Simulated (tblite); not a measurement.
**CH3FMoO3 (SMILES C[O][Mo](=[O])(=[O])[F]) at GFN2-xTB**

Aim: the vertical ionisation energy of CH3FMoO3 at GFN2-xTB, from 2 runs. Input form: a Python script.

The calculation is run with tblite 0.8.0.

## Step 1: Starting point

CH3FMoO3 has 9 atoms, charge 0, and is taken as a singlet. SMILES: `C[O][Mo](=[O])(=[O])[F]`. Geometry: relaxed at PBE0-D4/def2-TZVP. This is one conformer, not always the lowest.

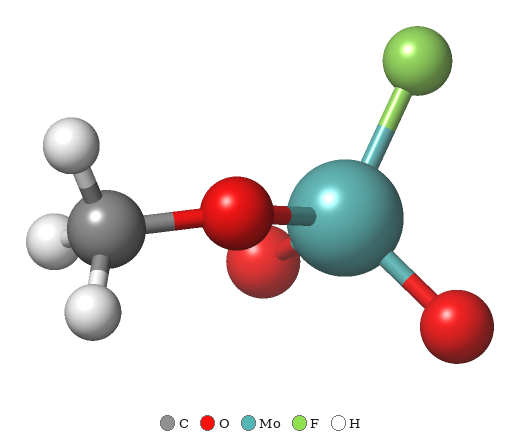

The structure, seen from a chosen angle (carbon grey, oxygen red, molybdenum teal, fluorine green, hydrogen white).

## Step 2: Energy and gradient at GFN2-xTB

calc.py

```python
"""GFN2-xTB energy and gradient"""
import json
import numpy as np
from tblite.interface import Calculator

symbols = ["C", "O", "Mo", "O", "O", "F", "H", "H", "H"]
numbers = np.array([6, 8, 42, 8, 8, 9, 1, 1, 1])
positions = np.array([
    [0.197300, -1.219100, 0.964400],
    [0.471000, 0.075800, 0.477700],
    [-0.099500, 1.167500, -0.884500],
    [-1.179300, 0.314300, -1.835400],
    [1.207500, 1.592000, -1.839800],
    [-0.907900, 2.679800, -0.194200],
    [1.091400, -1.836100, 0.852800],
    [-0.633100, -1.674800, 0.418700],
    [-0.059200, -1.145700, 2.023400],
]) / 0.5291772  # angstrom to bohr

xtb = Calculator("GFN2-xTB", numbers, positions, charge=0, uhf=0)
xtb.set("accuracy", 0.1)
xtb.add("spin-polarization", 1.0)
result = xtb.singlepoint()

print(f"Total energy: {result.get('energy') * 2625.4996:.8f} kJ/mol")
eps = np.atleast_2d(result.get("orbital-energies")) * 27.211386
occ = np.atleast_2d(result.get("orbital-occupations"))
filled = occ.sum(axis=0) if eps.shape[0] == 1 else occ[0]
homo = np.nonzero(filled > 0.5)[0].max()
print(f"HOMO {eps[0, homo]:.4f} eV")
if homo + 1 < eps.shape[1]:
    print(f"LUMO {eps[0, homo + 1]:.4f} eV, gap {eps[0, homo + 1] - eps[0, homo]:.4f} eV")
mu = result.get("dipole") * 2.541746
print(f"Dipole moment: {np.linalg.norm(mu):.4f} D, components " + " ".join(f"{c:.4f}" for c in mu))
q = result.get("charges")
g = result.get("gradient")
print("atom     charge      dE/dx        dE/dy        dE/dz   (Eh/bohr)")
for i, s in enumerate(symbols):
    print(f"{s:<2}{i + 1:<3} {q[i]:9.4f} {g[i, 0]:12.7f} {g[i, 1]:12.7f} {g[i, 2]:12.7f}")
print(f"gradient norm {np.linalg.norm(g):.6f} Eh/bohr")
out = {k: np.asarray(result.get(k)).tolist() for k in ("energy", "gradient", "charges", "dipole", "orbital-energies", "orbital-occupations")}
out.update(symbols=symbols, positions=(positions * 0.529177210903).tolist())
json.dump(out, open("results.json", "w"))
```

Started as:

```sh
$ python calc.py
```

Standard output:

```text
------------------------------------------------------------
  cycle        total energy    energy error   density error
------------------------------------------------------------
      1     -21.36214539408  -2.1466466E+01   3.3329640E-01
      2     -21.99749549653  -6.3535010E-01   2.6789437E-01
      3     -22.65889376931  -6.6139827E-01   1.4950957E-01
      4     -22.73991679441  -8.1023025E-02   6.4966832E-02
      5     -22.71811622423   2.1800570E-02   7.1231976E-02
      6     -22.75609623062  -3.7980006E-02   2.8926394E-02
      7     -22.76601732111  -9.9210905E-03   9.4889529E-03
      8     -22.76633664239  -3.1932129E-04   2.1560368E-03
      9     -22.76633902756  -2.3851655E-06   1.6207514E-03
     10     -22.76633557319   3.4543716E-06   9.7057931E-04
     11     -22.76633871856  -3.1453700E-06   5.8311595E-04
     12     -22.76634150901  -2.7904554E-06   1.8780627E-04
     13     -22.76634179248  -2.8346399E-07   9.1295293E-05
     14     -22.76634179813  -5.6553588E-09   3.2362055E-05
     15     -22.76634179901  -8.8077456E-10   1.5228128E-05
     16     -22.76634179973  -7.1968032E-10   3.2498727E-06
     17     -22.76634179976  -2.4186875E-11   7.3052912E-07
------------------------------------------------------------

 total:                                   0.008 sec
Total energy: -59773.02128873 kJ/mol
HOMO -12.4894 eV
LUMO -8.4488 eV, gap 4.0406 eV
Dipole moment: 6.2179 D, components -0.3754 -2.6361 5.6189
atom     charge      dE/dx        dE/dy        dE/dz   (Eh/bohr)
C 1      0.0367   -0.0044915   -0.0060586   -0.0028739
O 2     -0.3319    0.0156635   -0.0105247    0.0224496
Mo3      1.1886   -0.0070850    0.0098597    0.0114142
O 4     -0.4449   -0.0138231   -0.0123616   -0.0188024
O 5     -0.4500    0.0164716    0.0047476   -0.0173983
F 6     -0.2876   -0.0066023    0.0129164    0.0043487
H 7      0.0969   -0.0035794    0.0015898    0.0002742
H 8      0.0989    0.0033268   -0.0004262    0.0034925
H 9      0.0933    0.0001194    0.0002575   -0.0029046
gradient norm 0.052665 Eh/bohr
```

Wall time 0.14 s (1 thread of AMD EPYC 9R14 (Zen 4), shared host).

## Step 3: The doublet cation

run.py

```python
"""GFN2-xTB energy and gradient"""
import json
import numpy as np
from tblite.interface import Calculator

symbols = ["C", "O", "Mo", "O", "O", "F", "H", "H", "H"]
numbers = np.array([6, 8, 42, 8, 8, 9, 1, 1, 1])
positions = np.array([  # bohr
    [0.372843, -2.303765, 1.822452],
    [0.890061, 0.143241, 0.902722],
    [-0.188028, 2.206255, -1.671463],
    [-2.228554, 0.593941, -3.468403],
    [2.281844, 3.008444, -3.476718],
    [-1.715682, 5.064088, -0.366985],
    [2.062447, -3.469726, 1.611558],
    [-1.196386, -3.164913, 0.791228],
    [-0.111872, -2.165059, 3.823672],
])

tb = Calculator("GFN2-xTB", numbers, positions, charge=1, uhf=1)
tb.set("verbosity", 0)
tb.set("accuracy", 0.1)
tb.add("spin-polarization", 1.0)
result = tb.singlepoint()

print(f"Energy: {result.get('energy') * 627.5095:.8f} kcal/mol")
eps = np.atleast_2d(result.get("orbital-energies")) * 27.211386
occ = np.atleast_2d(result.get("orbital-occupations"))
filled = occ.sum(axis=0) if eps.shape[0] == 1 else occ[0]
homo = np.nonzero(filled > 0.5)[0].max()
print(f"HOMO {eps[0, homo]:.4f} eV")
if homo + 1 < eps.shape[1]:
    print(f"LUMO {eps[0, homo + 1]:.4f} eV, gap {eps[0, homo + 1] - eps[0, homo]:.4f} eV")
mu = result.get("dipole") * 2.541746
print(f"Dipole moment: {np.linalg.norm(mu):.4f} D, components " + " ".join(f"{c:.4f}" for c in mu))
q = result.get("charges")
g = result.get("gradient")
print("atom     charge      dE/dx        dE/dy        dE/dz   (Eh/bohr)")
for i, s in enumerate(symbols):
    print(f"{s:<2}{i + 1:<3} {q[i]:9.4f} {g[i, 0]:12.7f} {g[i, 1]:12.7f} {g[i, 2]:12.7f}")
print(f"gradient norm {np.linalg.norm(g):.6f} Eh/bohr")
out = {k: np.asarray(result.get(k)).tolist() for k in ("energy", "gradient", "charges", "dipole", "orbital-energies", "orbital-occupations")}
out.update(symbols=symbols, positions=(positions * 0.529177210903).tolist())
json.dump(out, open("results.json", "w"))
```

Started as:

```sh
$ python run.py
```

Standard output:

```text
Energy: -13925.13816942 kcal/mol
HOMO -19.0370 eV
LUMO -14.4685 eV, gap 4.5685 eV
Dipole moment: 3.1578 D, components 0.3922 -1.0742 2.9434
atom     charge      dE/dx        dE/dy        dE/dz   (Eh/bohr)
C 1      0.0135   -0.0028094   -0.0286296   -0.0053308
O 2     -0.2003    0.0231466    0.0067002    0.0207828
Mo3      1.2730    0.0065680   -0.0105851    0.0003842
O 4     -0.2748   -0.0133492   -0.0098961   -0.0193979
O 5     -0.2301    0.0057768    0.0038230   -0.0092446
F 6     -0.1865   -0.0125996    0.0261318    0.0087857
H 7      0.2269   -0.0080654    0.0069879    0.0022035
H 8      0.1988    0.0033958    0.0049744    0.0095950
H 9      0.1794   -0.0020637    0.0004934   -0.0077781
gradient norm 0.063566 Eh/bohr
```

It took 0.14 s on 1 thread of AMD EPYC 9R14 (Zen 4), shared host.

## Step 4: Outcome

Level: GFN2-xTB.

| quantity | value |
| --- | --- |
| singlet CH3FMoO3: total energy | -22.76634 Eh |
| singlet CH3FMoO3: dipole moment | 6.22 D |
| singlet CH3FMoO3: HOMO energy | -12.49 eV |
| singlet CH3FMoO3: LUMO energy | -8.45 eV |
| singlet CH3FMoO3: HOMO–LUMO gap | 4.04 eV |
| singlet CH3FMoO3: largest force on an atom | 1.508 eV/Å |
| doublet cation: total energy | -22.19112 Eh |
| doublet cation: HOMO energy (α spin) | -19.04 eV |
| doublet cation: LUMO energy (α spin) | -14.47 eV |
| doublet cation: largest force on an atom | 1.636 eV/Å |
| vertical ionisation energy (to the doublet cation) | 15.653 eV |

**Reading.** Removing an electron at fixed nuclei costs 15.65 eV (361 kcal/mol). The largest force (singlet CH3FMoO3) is 1.51 eV/Å: the shape isn't a stationary point for this species at this level. No empirical shift is applied, and without it xTB methods put this difference several eV too high. Mulliken charges (singlet CH3FMoO3) run from -0.45 on O5 to +1.19 on Mo3. Mulliken charges (doublet cation) run from -0.27 on O4 to +1.27 on Mo3.
